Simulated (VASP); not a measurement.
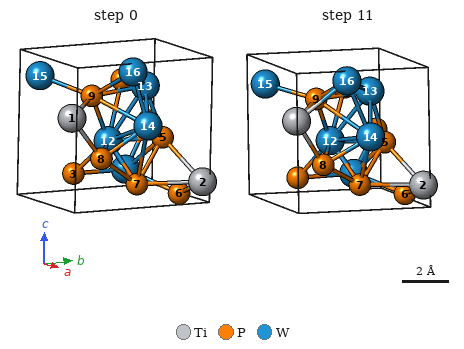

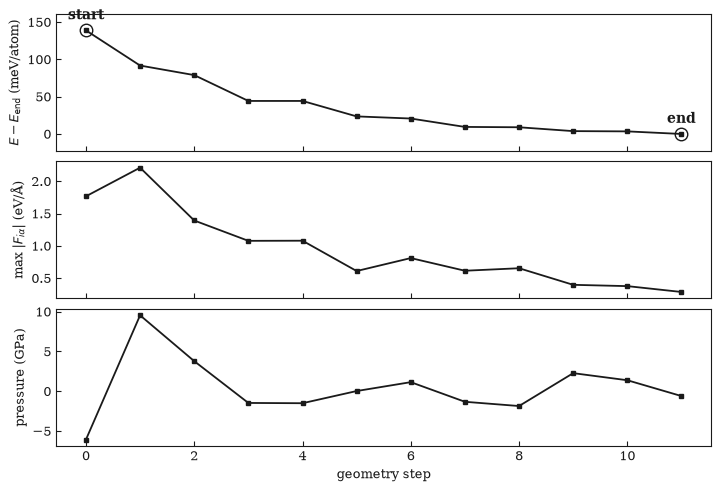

First and last geometry of a relaxation of an amorphous cell of composition TiP4W3, with the history of the run. A ball-and-stick model of the cell of the calculation, seen slightly off an axis.

The run lets cell and atoms move.

Level of theory: Kohn-Sham DFT of a periodic cell, PBE, VASP PAW PBE potentials, recommended (VASP 6.6.1).

Input
```
ALGO = Fast
EDIFF = 1E-6
EDIFFG = -0.04
ENCUT = 600
GGA = PE
IBRION = 2
ISIF = 3
ISMEAR = 0
ISYM = 0
LASPH = True
LCHARG = False
LREAL = Auto
LWAVE = False
NELM = 100
NSW = 90
PREC = Accurate
SIGMA = 0.1
```

Run as
```bash
cat potpaw_PBE.64/Ti_sv/POTCAR potpaw_PBE.64/P/POTCAR potpaw_PBE.64/W_sv/POTCAR > POTCAR
mpirun -np 1 vasp_std > vasp.out
```

Read the history and describe the run.

Answer. The run was cut off at its time limit before the relaxation converged, so the last structure is only a point on the way. The largest moves relative to the cell, 0.27 Å, are those of P and W atoms. Largest moves by element: W 0.27 Å, P 0.26 Å, Ti 0.13 Å. The drawn cell changes as follows: a 6.446 → 6.170 Å (−4.3 %), b 6.618 → 6.606 Å (−0.2 %), c 6.488 → 6.268 Å (−3.4 %), α 89.7° → 93.9°, β 86.9° → 87.6°, γ 93.5° → 98.0°; the volume changes by −8.5 %. Among the contacts that change: Ti–W 3.372 → 2.841 Å, P–P 3.271 → 2.776 Å, P–W 3.055 → 2.603 Å, P–W 3.340 → 2.891 Å. Among the angles between lasting bonds that change: Ti–P–W 100.7° → 85.0°, W–P–W 116.2° → 100.9°, W–P–W 68.4° → 81.7°. Over 11 geometry steps the energy falls by 139 meV per atom. Largest force component: 1.8 eV/Å at the start, 0.29 eV/Å at the end. The pressure goes from −6.07 to −0.60 GPa. It ran on 1 thread of Intel(R) Xeon(R) Platinum 8488C (Sapphire Rapids) (shared host).

Limits of the set-up: the periodic images lie only 6.4 Å apart, so the values are limited by the cell's size.

Run time: the PBE cell relaxation behind this (16 atoms in its input) was stopped at its time limit after 1.8 h of wall time on one MPI rank of Intel Xeon Platinum 8488C (Sapphire Rapids). The machine was shared with other jobs, which can slow a run.
